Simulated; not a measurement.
Input

```
crystal:
  periodic: [false, false, false]
  atoms:
    - {symbol: C, position_ang: [-0.671988, 0.931072, -0.497452]}
    - {symbol: Si, position_ang: [-0.146826, -0.554561, 0.488325]}
    - {symbol: C, position_ang: [1.638349, -0.910122, 0.129781]}
    - {symbol: N, position_ang: [2.747288, -1.112382, -0.107584]}
    - {symbol: H, position_ang: [-0.554071, 0.746110, -1.566809]}
    - {symbol: H, position_ang: [-0.072811, 1.803412, -0.229774]}
    - {symbol: H, position_ang: [-1.721898, 1.160394, -0.300882]}
    - {symbol: H, position_ang: [-0.893291, -1.779446, 0.117002]}
    - {symbol: H, position_ang: [-0.236353, -0.330778, 1.950292]}
basis:
  gaussian: {orbitals: def2-TZVPP}
hamiltonian: {xc: pbe0, dispersion: d4}
output: {orbitals: {seedname: orbitals}}
```

Launched as:

```sh
dft run in.yaml --threads 2 --pin off --events-out ev --progress --plain --max-ram 32768MiB --backend cpu
```

Geometry: PBE0-D4/def2-TZVP.

These are results of RKS PBE0-D4/def2-TZVPP, not measurements.

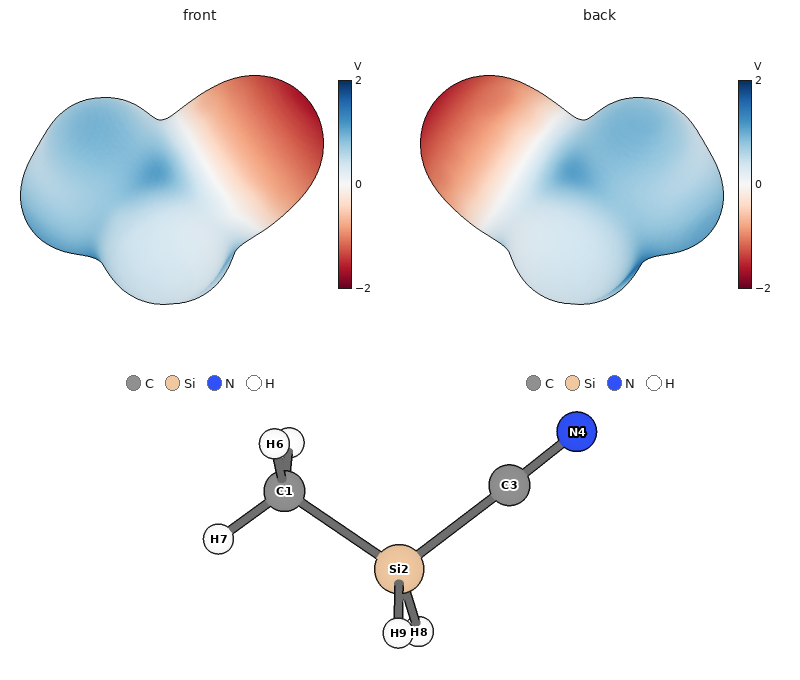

C₂H₅NSi. The electrostatic potential painted on the density surface at 0.001 e/bohr³, seen from the front and from behind; red is negative and blue positive. The bare structure is drawn below in the same view.

Which sites attract a positive test charge, and which a negative one?

A positive charge is drawn to the negative regions and a negative charge to the positive ones. The most negative region (about −1.6 V, or −37 kcal/mol for a unit charge) lies over N4, the most positive (about +1.4 V, or +32 kcal/mol for a unit charge) over Si2. N4 is a likely acceptor of a hydrogen bond.

A run of the PBE0-D4/def2-TZVPP single point behind this (9 atoms in its input) needed 2.2 s on 2 threads of AMD EPYC 7R13. The host was shared, and the program was a development build.
